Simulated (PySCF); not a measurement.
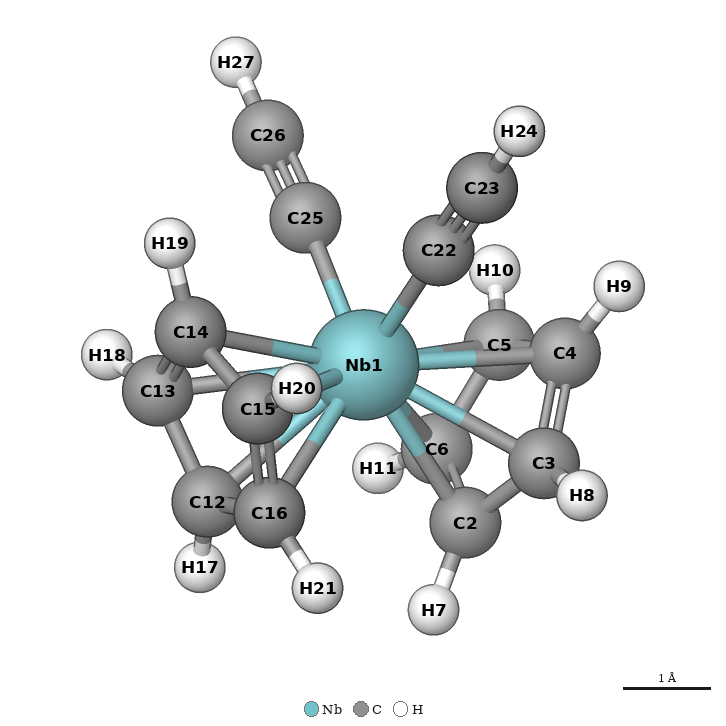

The atoms are numbered. The species is neutral and a spin doublet. The computed structure is the end point of a PBE0-D3(BJ)/def2-SVP optimisation. No frequency run is at hand to confirm it as a minimum. Other spin states may lie lower.

What are the angles Nb1–C4–H9, Nb1–C15–C14, Nb1–C16–C12, C2–Nb1–C14, C2–Nb1–C16, C2–Nb1–C25, C3–Nb1–C6, C3–Nb1–C13, C4–C5–H10, C5–Nb1–C6, C5–Nb1–C14, C5–Nb1–C22?

| angle | degrees |
| --- | --- |
| Nb1–C4–H9 | 119.5 |
| Nb1–C15–C14 | 71.6 |
| Nb1–C16–C12 | 72.7 |
| C2–Nb1–C14 | 138.2 |
| C2–Nb1–C16 | 83.5 |
| C2–Nb1–C25 | 125.3 |
| C3–Nb1–C6 | 57.7 |
| C3–Nb1–C13 | 144.2 |
| C4–C5–H10 | 125.9 |
| C5–Nb1–C6 | 34.1 |
| C5–Nb1–C14 | 156.8 |
| C5–Nb1–C22 | 100.5 |

Timing: the PBE0-D3(BJ)/def2-SVP geometry optimisation behind this (27 atoms in its input) took 86 min of wall time on one thread of Arm Neoverse V1, with a peak memory of 2.1 GiB. The host was shared, so the time is rough.
